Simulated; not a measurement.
# 2H-MoSSe bilayer, 3R (AB): electron bands

2H-MoSSe bilayer, 3R (AB), with a = 3.216 Å in the plane. The bands below were taken from a PBE calculation by the program (a plane-wave cutoff of 420 eV and 18 × 18 × 1 k-points). Zero is the top of the valence band.

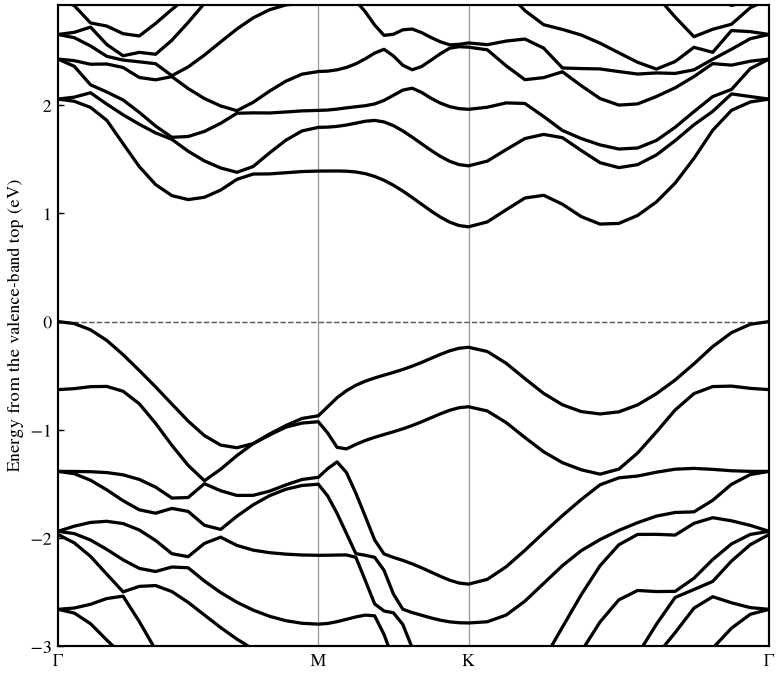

On the lines shown, the highest filled state is at Γ, the lowest empty one at K. The gap between them is 0.88 eV and indirect; the smallest vertical gap is 1.11 eV, at K. Gaps from PBE tend to fall short of measured ones, often by a third or more. Spin–orbit coupling isn't included.

The run (SCF, bands and DOS, PBE-D3(BJ), MoSeS, 6 atoms, k-mesh 18×18×1, cutoff 420 eV) took 21 s on 4 threads of Arm Neoverse V1, shared host.
